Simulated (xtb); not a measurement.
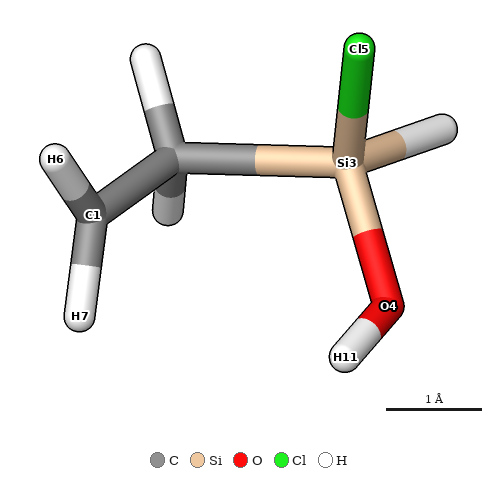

Fig. 1: The input geometry (stick view, seen at a tilt; atoms are numbered from 1 in the order of the input).

**C₂H₆ClOSi: energy and gradient calculation**

- system: C₂H₆ClOSi, multiplicity 2, SMILES [CH2]C[SiH](O)Cl
- method: GFN-FF (xtb 6.7.1)

The geometry was optimised with GFN2-xTB.

### What the program printed
```
* xtb version 6.7.1
   ID    Z sym.   atoms
    1    6 C      1, 2
    2   14 Si     3
    3    8 O      4
    4   17 Cl     5
    5    1 H      6-11

           -------------------------------------------------
          |                Calculation Setup                |
           -------------------------------------------------

          program call               : xtb input.xyz --uhf 1 --grad --gfnff -P 1
          coordinate file            : input.xyz
          omp threads                :                     1

          ==================== Thresholds ====================
          CN  :   150.00000
          rep :   500.00000
          disp:  2500.00000
          HB1 :   250.00000
          HB2 :   450.00000

          Pauling EN used:
          Z : 1  EN :  2.20
          Z : 6  EN :  2.55
          Z : 8  EN :  3.44
          Z :14  EN :  1.90
          Z :17  EN :  3.16
          electric field strengths (au): 0.000

           -------------------------------------------------
          |           Force Field Initialization            |
           -------------------------------------------------

          distances ...
          ----------------------------------------
          generating topology and atomic info file ...
          pair mat ...
          computing topology distances matrix with Floyd-Warshall algo ...
          making topology EEQ charges ...
          #fragments for EEQ constrain: 1
          ----------------------------------------
          generating topology and atomic info file ...
          pair mat ...
          computing topology distances matrix with Floyd-Warshall algo ...
          making topology EEQ charges ...
          #fragments for EEQ constrain: 1
          rings ...
          # BATM   54
          # H in HB   4

  atom   neighbors  erfCN metchar sp-hybrid imet pi  qest     coordinates
    1  C       3    2.82   0.00         2    0    0  -0.053    0.025096    2.215817    1.930469
    2  C       4    3.48   0.00         3    0    0  -0.063   -0.861564    1.656175   -0.622778
    3  Si      4    3.50   0.05         3    0    0   0.294    0.357026   -1.676735   -1.547780
    4  O       2    1.92   0.00         3    0    0  -0.452   -0.497962   -3.760026    0.525023
    5  Cl      1    0.98   0.00         0    0    0  -0.176    4.163426   -1.486307   -1.757256
    6  H       1    0.98   0.00         0    0    0   0.054    1.836776    3.071807    2.231880
    7  H       1    0.98   0.00         0    0    0   0.054   -1.019866    1.576221    3.546714
    8  H       1    0.97   0.00         0    0    0   0.051   -2.917983    1.620988   -0.716773
    9  H       1    0.97   0.00         0    0    0   0.051   -0.158000    3.031272   -1.981699
   10  H       1    0.96   0.01         0    0    0   0.005   -0.718549   -2.712853   -3.846519
   11  H       1    0.98   0.01         0    0    0   0.234   -0.084811   -3.644261    2.277706

          #atoms :   11
          #bonds :   10
          #angl  :   16
          #tors  :   18
          #nmol  :   1
          #optfrag :   1
           -------------------------------------------------
          |                   G F N - F F                   |
          |          A general generic force-field          |
          |                  Version 1.0.3                  |
           -------------------------------------------------
          Number of HB bonds (bound hydrogen)     90
          Number of HB bonds (unbound hydrogen)   54
          Number of XB bonds                      0

 E+G (total)                   0 d,  0 h,  0 min,  0.000 sec
 distance/D3 list               ...        0 min,  0.000 sec (  0.769%)
 non bonded repulsion           ...        0 min,  0.000 sec ( 14.141%)
 dCN                            ...        0 min,  0.000 sec (  3.965%)
 EEQ energy and q               ...        0 min,  0.000 sec (  9.082%)
 D3                             ...        0 min,  0.000 sec ( 12.204%)
 EEQ gradient                   ...        0 min,  0.000 sec (  4.997%)
 bonds                          ...        0 min,  0.000 sec (  8.332%)
 bend and torsion               ...        0 min,  0.000 sec ( 13.093%)
 bonded ATM                     ...        0 min,  0.000 sec (  6.307%)
 HB/XB (incl list setup)        ...        0 min,  0.000 sec ( 22.749%)

         :::::::::::::::::::::::::::::::::::::::::::::::::::::
         ::                     SUMMARY                     ::
         :::::::::::::::::::::::::::::::::::::::::::::::::::::
         :: total energy              -1.332087250673 Eh    ::
         :: gradient norm              0.057391218170 Eh/a0 ::
         ::.................................................::
         :: bond energy               -1.346452773714 Eh    ::
         :: angle energy               0.015949602614 Eh    ::
         :: torsion energy             0.001048870887 Eh    ::
         :: repulsion energy           0.083982636247 Eh    ::
         :: electrostat energy        -0.079949052769 Eh    ::
         :: dispersion energy         -0.005832491070 Eh    ::
         :: HB energy                 -0.000000489568 Eh    ::
         :: XB energy                  0.000000000000 Eh    ::
         :: bonded atm energy         -0.000833553300 Eh    ::
         :: external energy            0.000000000000 Eh    ::
         :: add. restraining           0.000000000000 Eh    ::
         :: total charge              -0.000000000000 e     ::
         :::::::::::::::::::::::::::::::::::::::::::::::::::::

           -------------------------------------------------
          |                Property Printout                |
           -------------------------------------------------

molecular dipole:
                 x           y           z       tot (Debye)
 q only:       -0.583       0.817       0.294       2.658

           -------------------------------------------------
          | TOTAL ENERGY               -1.332087250673 Eh   |
          | GRADIENT NORM               0.057391218170 Eh/α |
           -------------------------------------------------
########################################################################
[WARNING] Runtime exception occurred
-1- gfnff_setup: Could not read topology file.
########################################################################

------------------------------------------------------------------------
------------------------------------------------------------------------
 total:
 *  cpu-time:     0 d,  0 h,  0 min,  0.002 sec
 * ratio c/w:     0.989 speedup
 SCF:
 *  cpu-time:     0 d,  0 h,  0 min,  0.000 sec
 * ratio c/w:     0.996 speedup
```

This output came from the following input.

### Input file (input.xyz)
```
11

C      0.01328     1.17256     1.02156
C     -0.45592     0.87641    -0.32956
Si     0.18893    -0.88729    -0.81905
O     -0.26351    -1.98972     0.27783
Cl     2.20319    -0.78652    -0.92990
H      0.97198     1.62553     1.18106
H     -0.53969     0.83410     1.87684
H     -1.54413     0.85779    -0.37930
H     -0.08361     1.60408    -1.04867
H     -0.38024    -1.43558    -2.03549
H     -0.04488    -1.92846     1.20531
```

Command:
```bash
xtb input.xyz --uhf 1 --grad --gfnff -P 1 > xtb.out 2> xtb.err
```

### Results in brief

```csv
quantity,value
outcome,converged
total energy,−1.332087 hartree
dispersion energy,−0.005832 hartree
largest force,1.990 eV/Å
dipole moment,2.66 D
hardware,"1 thread of Intel Xeon (Granite Rapids), 64 GiB of memory available, shared host"
peak memory,0.069 GiB
```
